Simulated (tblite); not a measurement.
**Geometry relaxation of C₅H₁₂OSi₂ (part 1 of 3)**

The run: geometry relaxation of C₅H₁₂OSi₂. Method and program: GFN2-xTB geometry optimisation, gas phase (tblite 0.8.0).

It belongs to a series of runs on one base structure; here: Si replaced by C.

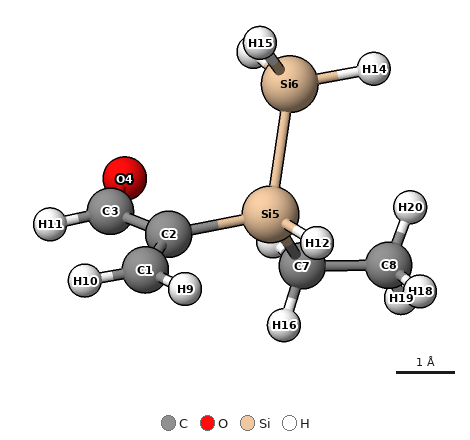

The starting structure (ball-and-stick view, seen at a tilt; atoms are numbered from 1 in the order of the input).

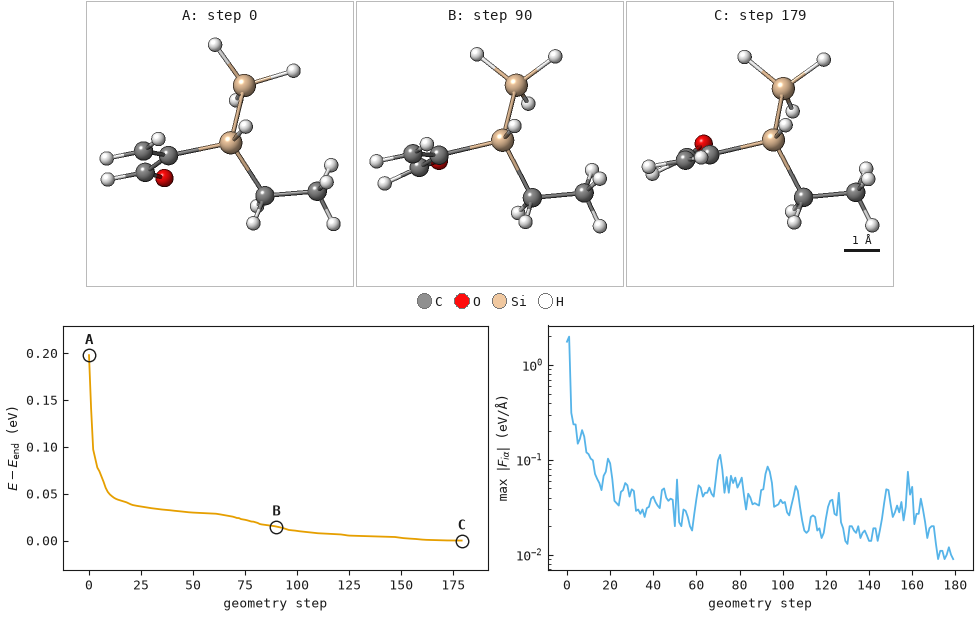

Frames of the relaxation (ball-and-stick view, seen at a tilt) above the curves, on which the letters mark them (steps are counted from 0).

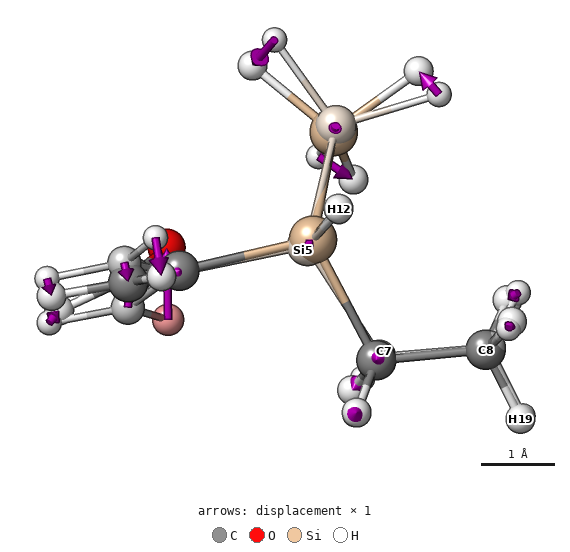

Start (faint) and end (solid) with the displacements as pink arrows, at true length (ball-and-stick view, seen at a tilt). The two geometries are laid on each other by the best rigid fit. The energy falls by 0.198 eV in 179 geometry steps. Largest force component: 1.8 eV/Å at the start, 0.009 eV/Å at the end. The atom that moves furthest after the best rigid fit is O4 (1.00 Å). By element the largest moves are O 1.00 Å, H 0.75 Å, C 0.43 Å, Si 0.18 Å. Among the contacts that change: C2–Si5 1.852 → 1.905 Å, Si5–C7 1.885 → 1.914 Å, Si6–H15 1.490 → 1.463 Å, C3–O4 1.237 → 1.210 Å. Among the angles that change: Si6–Si5–H12 109.2° → 118.8°, C2–Si5–C7 111.3° → 105.0°, C3–C2–Si5 118.7° → 113.5°. (Atoms are counted from 1 in the order of the input.)

These pictures come from the run below.

### Input file
```
{"job": {"kind": "relax", "xc": "GFN2-xTB", "basis": "xTB"}, "charge": 0, "multiplicity": 1}
C     -1.921700    -2.170400     0.425200
C     -1.434500    -1.044000    -0.133700
C     -2.099700    -0.523100    -1.334200
O     -1.744100     0.496300    -1.937000
Si     0.044100    -0.143900     0.525500
Si    -0.536500     2.016200     1.118400
C      1.444500    -0.113300    -0.735700
C      2.797100     0.379300    -0.212200
H     -1.480900    -2.622100     1.312100
H     -2.802800    -2.681400     0.024600
H     -2.984900    -1.098700    -1.689500
H      0.520600    -0.869900     1.732500
H     -0.865600     2.872300    -0.039100
H      0.610800     2.648800     1.839700
H     -1.702700     1.999200     2.046200
H      1.573100    -1.134600    -1.101500
H      1.149800     0.502600    -1.586200
H      3.144500    -0.242300     0.620500
H      3.539700     0.323700    -1.007200
H      2.744000     1.416200     0.128600
```

The first line tells a small driver script what to run in tblite; the rest is the geometry in Å.

Launch command:
```bash
OMP_NUM_THREADS=1 python <driver script> task.json out
```

### Output
```
step      E/eV     max force
  0    -660.36671    2.155
  1    -660.42342    2.448
  2    -660.46739    0.332
  3    -660.47712    0.283
  4    -660.48668    0.268
  5    -660.49067    0.179
  6    -660.49640    0.189
  7    -660.50190    0.231
  8    -660.50829    0.194
  9    -660.51261    0.155
 10    -660.51533    0.145
 11    -660.51725    0.110
 12    -660.51892    0.107
 13    -660.52015    0.076
 14    -660.52102    0.068
 15    -660.52169    0.071
 16    -660.52230    0.067
 17    -660.52296    0.073
 18    -660.52377    0.080
 19    -660.52480    0.110
 20    -660.52587    0.105
 21    -660.52666    0.071
 22    -660.52716    0.045
 23    -660.52754    0.042
 24    -660.52791    0.041
 25    -660.52827    0.047
 26    -660.52861    0.049
 27    -660.52894    0.060
 28    -660.52930    0.057
 29    -660.52969    0.048
 30    -660.53005    0.050
 31    -660.53035    0.049
 32    -660.53063    0.038
 33    -660.53091    0.039
 34    -660.53120    0.032
 35    -660.53144    0.032
 36    -660.53162    0.027
 37    -660.53179    0.032
 38    -660.53200    0.034
 39    -660.53226    0.044
 40    -660.53255    0.044
 41    -660.53279    0.037
 42    -660.53299    0.034
 43    -660.53319    0.038
 44    -660.53342    0.059
 45    -660.53369    0.060
 46    -660.53395    0.044
 47    -660.53419    0.043
 48    -660.53442    0.041
 49    -660.53460    0.047
 50    -660.53474    0.025
 51    -660.53484    0.071
 52    -660.53493    0.024
 53    -660.53500    0.025
 54    -660.53506    0.033
 55    -660.53514    0.032
 56    -660.53524    0.026
 57    -660.53535    0.026
 58    -660.53546    0.028
 59    -660.53556    0.035
 60    -660.53571    0.040
 61    -660.53595    0.056
 62    -660.53628    0.059
 63    -660.53666    0.049
 64    -660.53706    0.048
 65    -660.53748    0.057
 66    -660.53791    0.054
 67    -660.53830    0.049
 68    -660.53864    0.045
 69    -660.53905    0.071
 70    -660.53968    0.108
 71    -660.54048    0.119
 72    -660.54060    0.081
 73    -660.54166    0.055
 74    -660.54203    0.071
 75    -660.54245    0.053
 76    -660.54297    0.080
 77    -660.54368    0.075
 78    -660.54428    0.068
 79    -660.54443    0.065
 80    -660.54516    0.058
 81    -660.54577    0.066
 82    -660.54691    0.052
 83    -660.54738    0.038
 84    -660.54768    0.044
 85    -660.54793    0.041
 86    -660.54828    0.047
 87    -660.54855    0.039
 88    -660.54886    0.038
 89    -660.54919    0.043
 90    -660.54961    0.061
 91    -660.55011    0.055
 92    -660.55062    0.081
 93    -660.55111    0.096
 94    -660.55184    0.086
 95    -660.55261    0.065
 96    -660.55328    0.042
 97    -660.55358    0.037
 98    -660.55377    0.045
 99    -660.55398    0.040
100    -660.55435    0.048
101    -660.55464    0.046
102    -660.55489    0.032
103    -660.55510    0.031
104    -660.55535    0.040
105    -660.55563    0.042
106    -660.55593    0.058
107    -660.55622    0.058
108    -660.55647    0.043
109    -660.55667    0.025
110    -660.55679    0.020
111    -660.55688    0.021
112    -660.55696    0.021
113    -660.55707    0.026
114    -660.55721    0.030
115    -660.55735    0.032
116    -660.55746    0.024
117    -660.55754    0.021
118    -660.55762    0.020
119    -660.55773    0.021
120    -660.55787    0.032
121    -660.55807    0.042
122    -660.55835    0.045
123    -660.55870    0.038
124    -660.55907    0.030
125    -660.55930    0.027
126    -660.55939    0.047
127    -660.55946    0.022
128    -660.55951    0.019
129    -660.55961    0.015
130    -660.55966    0.015
131    -660.55973    0.020
132    -660.55979    0.021
133    -660.55985    0.022
134    -660.55992    0.020
135    -660.55999    0.021
136    -660.56004    0.018
137    -660.56008    0.017
138    -660.56012    0.019
139    -660.56018    0.018
140    -660.56023    0.016
141    -660.56028    0.016
142    -660.56034    0.021
143    -660.56040    0.023
144    -660.56047    0.020
145    -660.56054    0.024
146    -660.56064    0.026
147    -660.56080    0.040
148    -660.56106    0.055
149    -660.56140    0.055
150    -660.56173    0.047
151    -660.56199    0.038
152    -660.56218    0.032
153    -660.56235    0.034
154    -660.56250    0.030
155    -660.56262    0.037
156    -660.56275    0.027
157    -660.56292    0.034
158    -660.56316    0.077
159    -660.56335    0.044
160    -660.56356    0.054
161    -660.56372    0.026
162    -660.56383    0.030
163    -660.56390    0.031
164    -660.56398    0.040
165    -660.56407    0.033
166    -660.56417    0.024
167    -660.56424    0.019
168    -660.56429    0.021
169    -660.56434    0.023
170    -660.56439    0.023
171    -660.56444    0.017
172    -660.56446    0.012
173    -660.56448    0.013
174    -660.56450    0.014
175    -660.56452    0.012
176    -660.56454    0.012
177    -660.56456    0.013
178    -660.56458    0.011
179    -660.56459    0.009
```

### Trajectory as extended XYZ (Å, eV, eV/Å), 24 of the 180 frames kept, from step=0 to step=179
```
20
Properties=species:S:1:pos:R:3:forces:R:3 step=0 energy=-660.36671
C    -1.9217   -2.1704    0.4252   -0.1010   0.2290  -0.1870
C    -1.4345   -1.0440   -0.1337   -1.0180  -1.2410  -0.3270
C    -2.0997   -0.5231   -1.3342    0.5540   1.5500  -0.7180
O    -1.7441    0.4963   -1.9370   -0.5160  -1.7600   1.1310
Si    0.0441   -0.1439    0.5255    0.5470   0.9640   0.8770
Si   -0.5365    2.0162    1.1184   -0.0280   0.2910   0.1610
C     1.4445   -0.1133   -0.7357    0.4140  -0.1740  -0.2180
C     2.7971    0.3793   -0.2122   -0.1190  -0.0610   0.1100
H    -1.4809   -2.6221    1.3121   -0.1000   0.2280  -0.3490
H    -2.8028   -2.6814    0.0246    0.3250   0.2110   0.1490
H    -2.9849   -1.0987   -1.6895    0.2450   0.0950   0.0870
H     0.5206   -0.8699    1.7325   -0.0920  -0.1470  -0.1830
H    -0.8656    2.8723   -0.0391    0.0460  -0.1130   0.2850
H     0.6108    2.6488    1.8397   -0.4120  -0.1260  -0.1950
H    -1.7027    1.9992    2.0462    0.3060   0.1080  -0.2290
H     1.5731   -1.1346   -1.1015    0.1140   0.0130  -0.1980
H     1.1498    0.5026   -1.5862    0.0150  -0.0580  -0.0360
H     3.1445   -0.2423    0.6205   -0.1230   0.1670  -0.1740
H     3.5397    0.3237   -1.0072    0.0140   0.0160   0.0410
H     2.7440    1.4162    0.1286   -0.0700  -0.1910  -0.0270
20
Properties=species:S:1:pos:R:3:forces:R:3 step=8 energy=-660.50829
C    -1.9390   -2.1755    0.4162    0.0070  -0.1310   0.0960
C    -1.4254   -1.0781   -0.1357   -0.1070  -0.0760  -0.0270
C    -2.0784   -0.5292   -1.3149   -0.1390  -0.0300  -0.0370
O    -1.7213    0.4781   -1.8725    0.0580   0.1620  -0.0660
Si    0.0600   -0.1037    0.5491    0.0040  -0.0600  -0.0100
Si   -0.5453    2.0486    1.1260    0.0250   0.0180   0.0320
C     1.4542   -0.1381   -0.7521    0.1210   0.0270  -0.0820
C     2.7914    0.3698   -0.2214    0.0360   0.0120   0.0040
H    -1.4840   -2.6044    1.2914   -0.0510  -0.0980   0.0650
H    -2.8131   -2.6849    0.0231    0.1250   0.0930   0.0340
H    -2.9659   -1.0999   -1.6816    0.1760   0.0710   0.0390
H     0.5024   -0.9226    1.7025   -0.0030  -0.0300  -0.0360
H    -0.8735    2.8959   -0.0171   -0.0120   0.0310   0.0190
H     0.5710    2.6800    1.8449   -0.0590   0.0390  -0.0080
H    -1.6922    2.0439    2.0429    0.0060   0.0470  -0.0180
H     1.5978   -1.1444   -1.1479   -0.0260  -0.0680   0.0180
H     1.1582    0.4814   -1.5984   -0.0320   0.0210  -0.0600
H     3.1289   -0.2367    0.6167   -0.0060  -0.0150  -0.0140
H     3.5579    0.3318   -0.9990   -0.0910   0.0050   0.0790
H     2.7108    1.3989    0.1248   -0.0330  -0.0180  -0.0270
20
Properties=species:S:1:pos:R:3:forces:R:3 step=16 energy=-660.52230
C    -1.9322   -2.1882    0.4298   -0.0290  -0.0250   0.0070
C    -1.4236   -1.0884   -0.1249   -0.0410  -0.0140  -0.0060
C    -2.0652   -0.5208   -1.3043   -0.0240  -0.0160  -0.0070
O    -1.7018    0.4989   -1.8392    0.0330   0.0330   0.0480
Si    0.0655   -0.1065    0.5382   -0.0110  -0.0210  -0.0010
Si   -0.5432    2.0506    1.1250    0.0020   0.0410   0.0180
C     1.4559   -0.1480   -0.7724    0.0400   0.0180  -0.0070
C     2.7827    0.3661   -0.2237    0.0160   0.0120  -0.0020
H    -1.4986   -2.6354    1.3089    0.0140   0.0250  -0.0160
H    -2.8062   -2.6835    0.0287    0.0050   0.0040  -0.0060
H    -2.9361   -1.0877   -1.6971    0.0440   0.0040  -0.0020
H     0.4999   -0.9528    1.6740    0.0440   0.0140   0.0100
H    -0.8800    2.9155   -0.0025    0.0030  -0.0040  -0.0340
H     0.5468    2.7143    1.8515    0.0190  -0.0060   0.0000
H    -1.6927    2.0761    2.0373   -0.0180  -0.0320  -0.0020
H     1.6004   -1.1596   -1.1578   -0.0220  -0.0090   0.0190
H     1.1628    0.4690   -1.6232   -0.0070  -0.0170  -0.0160
H     3.1167   -0.2409    0.6156   -0.0280   0.0020  -0.0080
H     3.5589    0.3384   -0.9881   -0.0330   0.0000   0.0040
H     2.6848    1.3936    0.1213   -0.0070  -0.0080   0.0010
20
Properties=species:S:1:pos:R:3:forces:R:3 step=23 energy=-660.52754
C    -1.9399   -2.1979    0.4361    0.0070  -0.0060  -0.0130
C    -1.4318   -1.0946   -0.1115    0.0100   0.0030   0.0040
C    -2.0539   -0.5105   -1.2916    0.0140  -0.0290  -0.0050
O    -1.6789    0.5267   -1.7844   -0.0180   0.0350   0.0070
Si    0.0612   -0.1028    0.5355    0.0190  -0.0110   0.0220
Si   -0.5414    2.0587    1.1244    0.0020  -0.0300  -0.0180
C     1.4478   -0.1496   -0.7813    0.0040  -0.0080   0.0120
C     2.7708    0.3681   -0.2265   -0.0120  -0.0070  -0.0070
H    -1.4996   -2.6442    1.3127   -0.0220   0.0060  -0.0190
H    -2.8113   -2.6942    0.0294    0.0160   0.0120   0.0200
H    -2.9017   -1.0771   -1.7311    0.0350   0.0190   0.0140
H     0.5345   -0.9480    1.6609   -0.0120   0.0340  -0.0130
H    -0.8757    2.9138   -0.0114    0.0060   0.0100  -0.0150
H     0.5473    2.7245    1.8525   -0.0100  -0.0140   0.0010
H    -1.7005    2.0649    2.0253   -0.0030  -0.0020   0.0080
H     1.5897   -1.1706   -1.1428    0.0100   0.0030  -0.0090
H     1.1643    0.4498   -1.6478   -0.0250  -0.0100   0.0260
H     3.0950   -0.2434    0.6134    0.0100   0.0160  -0.0150
H     3.5496    0.3432   -0.9883   -0.0210  -0.0020   0.0220
H     2.6695    1.3940    0.1234   -0.0080  -0.0190  -0.0190
```

Time and hardware: the GFN2-xTB geometry optimisation behind this (20 atoms in its input) took 8.3 s on one thread of Intel Xeon at 2.5 GHz, with a peak memory of 0.18 GiB. The host was shared with other jobs.
